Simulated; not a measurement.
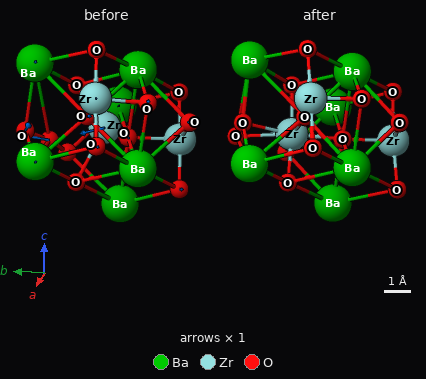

The structure of a defect cell of composition Ba8Zr8O25 before (left) and after (right) a relaxation, at one scale. The blue arrows give the displacements, at their true length.

The picture is a ball-and-stick view of the atoms within 4.2 Å of the atom that moves most (axes of the cell of the calculation (origin shifted)), seen from a free direction.

All numbers below come from DFT, PBEsol, PAW, plane waves.

Input file:
```yaml
crystal:
  lattice:
    - [8.361961, 0.000000, 0.000000]
    - [0.000000, 8.361961, 0.000000]
    - [0.000000, 0.000000, 8.361961]
  atoms:
    - { symbol: Ba, position: [0.000538, 0.000913, 0.001370] }
    - { symbol: Ba, position: [0.998767, 0.999691, 0.503270] }
    - { symbol: Ba, position: [0.998319, 0.500585, 0.002389] }
    - { symbol: Ba, position: [0.999838, 0.501757, 0.503908] }
    - { symbol: Ba, position: [0.499186, 0.993798, 0.002154] }
    - { symbol: Ba, position: [0.501313, 0.003545, 0.502214] }
    - { symbol: Ba, position: [0.498306, 0.499309, 0.001142] }
    - { symbol: Ba, position: [0.497116, 0.497409, 0.494803] }
    - { symbol: Zr, position: [0.138083, 0.136623, 0.248634] }
    - { symbol: Zr, position: [0.249148, 0.245341, 0.749157] }
    - { symbol: Zr, position: [0.245879, 0.749302, 0.254249] }
    - { symbol: Zr, position: [0.250119, 0.753773, 0.750970] }
    - { symbol: Zr, position: [0.753550, 0.253718, 0.251617] }
    - { symbol: Zr, position: [0.748915, 0.252923, 0.753946] }
    - { symbol: Zr, position: [0.750887, 0.750888, 0.249556] }
    - { symbol: Zr, position: [0.751022, 0.749828, 0.748186] }
    - { symbol: O, position: [0.248235, 0.254343, 0.004332] }
    - { symbol: O, position: [0.254150, 0.249164, 0.499273] }
    - { symbol: O, position: [0.250342, 0.752105, 0.002683] }
    - { symbol: O, position: [0.251560, 0.751968, 0.495554] }
    - { symbol: O, position: [0.749344, 0.249770, 0.006361] }
    - { symbol: O, position: [0.749397, 0.248478, 0.498997] }
    - { symbol: O, position: [0.752179, 0.753255, 0.000988] }
    - { symbol: O, position: [0.747328, 0.744326, 0.497182] }
    - { symbol: O, position: [0.001863, 0.248236, 0.251026] }
    - { symbol: O, position: [0.002551, 0.247714, 0.750376] }
    - { symbol: O, position: [0.997985, 0.750125, 0.252035] }
    - { symbol: O, position: [0.998593, 0.752226, 0.751545] }
    - { symbol: O, position: [0.500245, 0.249309, 0.245906] }
    - { symbol: O, position: [0.501334, 0.253899, 0.749640] }
    - { symbol: O, position: [0.495422, 0.752660, 0.253330] }
    - { symbol: O, position: [0.500987, 0.752953, 0.752607] }
    - { symbol: O, position: [0.251210, 0.001545, 0.249861] }
    - { symbol: O, position: [0.251131, 0.997983, 0.758015] }
    - { symbol: O, position: [0.251248, 0.500697, 0.251096] }
    - { symbol: O, position: [0.250191, 0.500147, 0.751118] }
    - { symbol: O, position: [0.751722, 0.998706, 0.244912] }
    - { symbol: O, position: [0.750541, 0.003891, 0.746652] }
    - { symbol: O, position: [0.749566, 0.497624, 0.250736] }
    - { symbol: O, position: [0.750010, 0.500146, 0.748253] }
    - { symbol: O, position: [0.361622, 0.362324, 0.251816] }
  symmetry: { detect: false }
kpoints:
  mp_grid: { grid: [1, 1, 1], shift: [0.25, 0.25, 0.25] }
hamiltonian:
  xc: pbesol
scf:
  occupations: { method: fermi_dirac, width: 0.01 }
relax:
  f_tol: 0.03
  max_steps: 80
  escape_saddle: false
  adjacent_minimum: "off"
output:
  forces: true
  eigenvalues: true
  populations: true
```

Launched with:
```bash
dft run in.yaml --threads 8 --pin off --max-ram 13300MiB --runs-dir r --events-out ev --progress --plain
```

Q: Summarise the run.

A: The largest move is that of Zr9, 1.28 Å along [1 1 0]. By element the largest moves are Zr 1.28 Å, O 1.12 Å, Ba 0.21 Å. The cell doesn't change. Some distances before and after: O29–O41 1.496 → 2.663 Å, Zr11–O41 3.378 → 2.247 Å, Zr9–O29 3.172 → 2.114 Å, Ba1–Zr9 2.624 → 3.582 Å. New near contacts form: Zr11–O41 (3.38 → 2.25 Å), Zr9–O29 (3.17 → 2.11 Å), Zr9–O35 (3.19 → 2.24 Å). Among the angles between lasting bonds that change: O25–Zr9–O33 169.2° → 85.5°, Zr11–O35–O41 142.6° → 71.7°, O17–Zr9–O18 113.8° → 175.8°. After 13 accepted moves (14 points after the start) the energy has fallen by 26.560 eV per cell of the calculation. The largest force component goes from 31 to 0.029 eV/Å. The line search rejected the trial step at point 11 of the run, counted from 0.

Limits of the set-up: the periodic images lie only 8.4 Å apart, so the values are limited by the cell's size.

Cost: the PBEsol relaxation behind this (41 atoms in its input) took 28 s (wall time) on 8 threads of Intel Xeon 6975P-C. The host was shared, and the program was a development build.
